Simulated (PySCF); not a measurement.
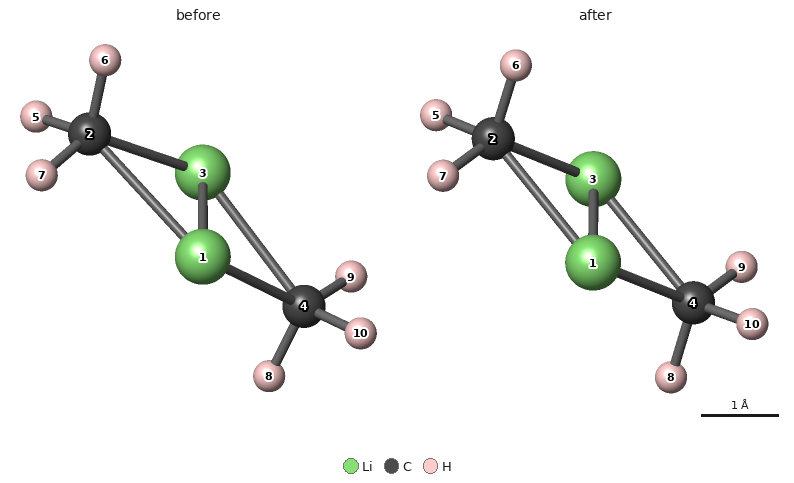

The structure of C2H6Li2 before (left) and after (right) a relaxation, at one scale.

A ball-and-stick model, seen from a free direction.

The start comes from GFN2-xTB.

These are results of PBE0-D3(BJ)/def2-SVP geometry optimisation, gas phase in PySCF, not measurements. 

Q: Describe what moved and what it gained.

A: The largest move after the best rigid fit is that of H6, 0.19 Å. By element the largest moves are H 0.19 Å, Li 0.13 Å, C 0.12 Å. Among the contacts that change: C2–Li3 2.201 → 2.099 Å, C2–H6 1.091 → 1.110 Å, C2–H5 1.097 → 1.113 Å. Among the angles between lasting bonds that change: Li1–C4–H8 105.7° → 110.7°, Li3–C4–H8 111.7° → 116.5°, Li1–C2–H5 133.2° → 137.2°. Over 9 geometry steps the energy falls by 2.65 kcal/mol. Largest force component: 1 eV/Å at the start, 0.019 eV/Å at the end. The forces were under the threshold at step 4 (counted from 0), but the run went on from there.

The PBE0-D3(BJ)/def2-SVP geometry optimisation behind this (10 atoms in its input) needed 12 s of wall time on one thread (processor not recorded).
